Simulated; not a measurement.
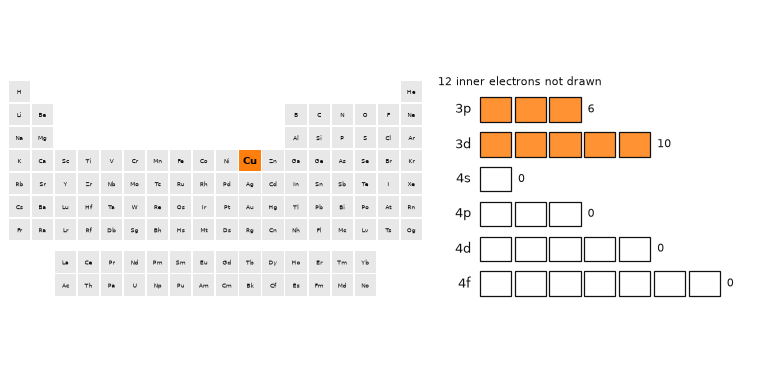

Figure 1. Left, the place of copper in the periodic table; right, the outer shells as the input fills them: a box for each of the 2l + 1 orbitals, shaded by the share of the shell that is filled, with the electron count at the right.

Atomic calculation for Cu⁺

- system: the Cu⁺ ion in the configuration [Ar] 3d10.
- method: non-relativistic Kohn-Sham, PBE, spin-polarised, spherical densities, point nucleus (the in-house radial solver)

## Input
```
Z 29
configuration [Ar] 3d10 4s0 4p0 4d0 4f0
relativity non-relativistic
functional pbe,pbe
spin polarised
nucleus point
```

Energies in input and log are in hartree, lengths in bohr.

Hardware: 1 CPU thread, shared host.

## Output
```
1s      1   1.0000        -321.74122456
2s      1   1.0000         -38.51916990
2p      1   3.0000         -33.80727803
3s      1   1.0000          -4.39133242
3p      1   3.0000          -2.92799723
3d      1   5.0000          -0.50535927
4s      1   0.0000          -0.42585474
4p      1   0.0000          -0.23780307
4d      1   0.0000          -0.07281914
4f      1   0.0000          -0.03228563
1s      2   1.0000        -321.74122456
2s      2   1.0000         -38.51916990
2p      2   3.0000         -33.80727803
3s      2   1.0000          -4.39133242
3p      2   3.0000          -2.92799723
3d      2   5.0000          -0.50535927
4s      2   0.0000          -0.42585474
4p      2   0.0000          -0.23780307
4d      2   0.0000          -0.07281914
4f      2   0.0000          -0.03228563
Etot -1639.9995165366668
Ekin 1638.820195478415
Encl -3917.288552298018
Eh 705.2381236603014
Exc -66.76928337736501
err 3.2492275748729366e-10
it 18
```

## Orbitals

```
orbital  occupation  energy (eV)  ⟨r⟩ (bohr)  outer maximum (bohr)
1s down           1      −8755.0     0.05290                0.0349
  1s up           1      −8755.0     0.05290                0.0349
  2s up           1      −1048.2      0.2387                 0.200
2s down           1      −1048.2      0.2387                 0.200
  2p up           3     −919.943      0.2078                 0.160
2p down           3     −919.943      0.2078                 0.160
3s down           1     −119.494      0.7231                 0.622
  3s up           1     −119.494      0.7231                 0.622
3p down           3      −79.675      0.7552                 0.624
  3p up           3      −79.675      0.7552                 0.624
3d down           5      −13.752       1.009                 0.602
  3d up           5      −13.752       1.009                 0.602
4s down           0      −11.588       2.640                  2.17
  4s up           0      −11.588       2.640                  2.17
4p down           0       −6.471       3.475                  2.83
  4p up           0       −6.471       3.475                  2.83
```

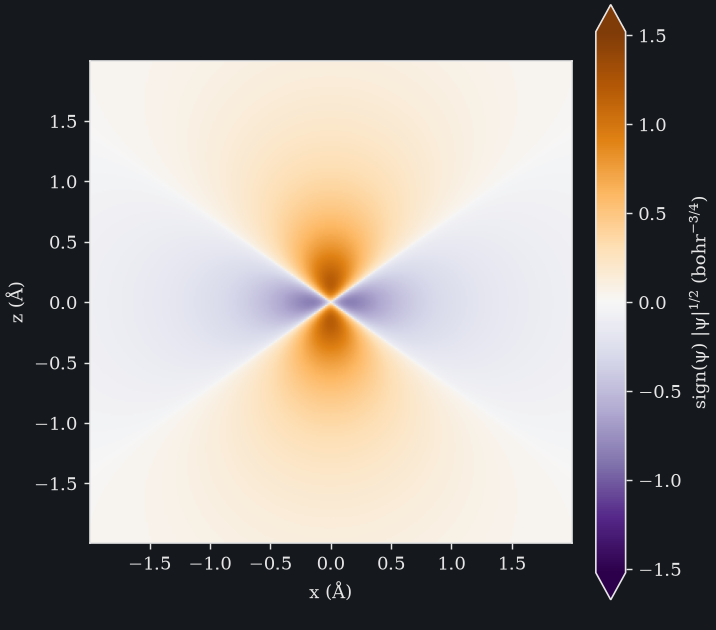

Figure 2. One occupied orbital is shown. In the xz plane through the nucleus, the colour gives the signed square root of ψ. (1 bohr = 0.529 Å.) The radial function comes from the spherical calculation and is multiplied by a real spherical harmonic; the overall sign is chosen so that the largest lobe of P(r) is positive. It is 3d(z²). It has two nodal cones about z and no radial node. The maximum of P² lies at 0.602 bohr, ⟨r⟩ = 1.01 bohr, 90 % of the charge lies within 1.82 bohr, and the eigenvalue is −13.8 eV, with 10 electrons in the shell.

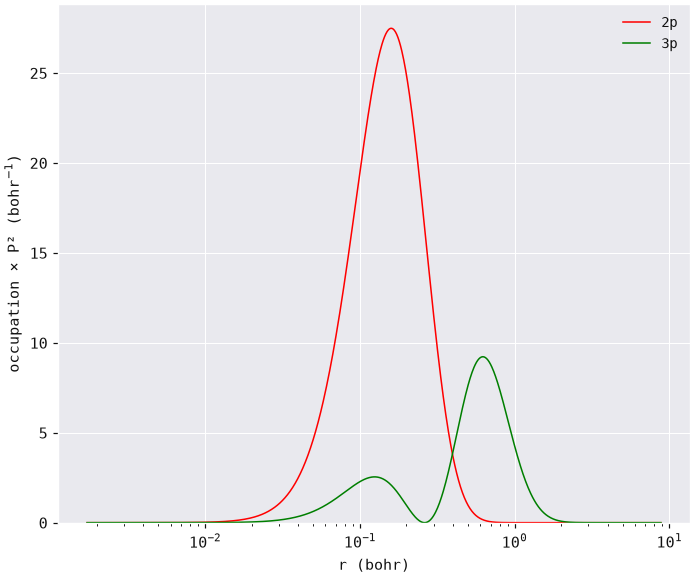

Figure 3. The radial probability densities P² of 3p and 2p, each times its occupation. 2p: outer maximum at 0.160 bohr, ⟨r⟩ = 0.208 bohr, 0 nodes, eigenvalue −919.9 eV; 3p: outer maximum at 0.624 bohr, ⟨r⟩ = 0.755 bohr, 1 node, eigenvalue −79.7 eV.

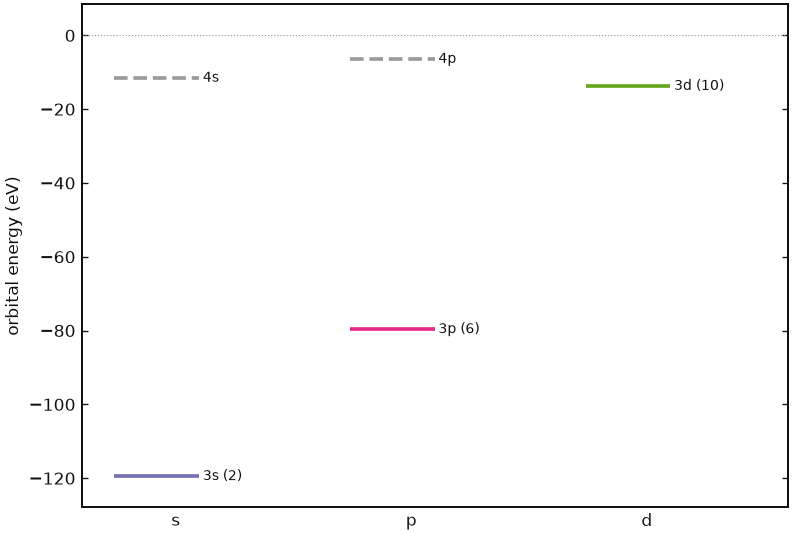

Figure 4. The outer levels are drawn (occupations in brackets, empty levels dashed). The highest occupied level is 3d at −13.8 eV. From the top down the occupied levels run 3d (−13.8 eV), 3p (−79.7 eV), 3s (−119.5 eV). The lowest empty level drawn is 4s at −11.6 eV.

## Summary

```tsv
quantity	value
outcome	converged
total energy	−1639.9995 hartree
kinetic energy	1638.8202 hartree
electron–nucleus energy	−3917.2886 hartree
Hartree energy	705.238124 hartree
exchange–correlation energy	−66.769283 hartree
radius at density 0.001 e/bohr³	3.31 bohr
SCF iterations	18
wall time	10 s
```
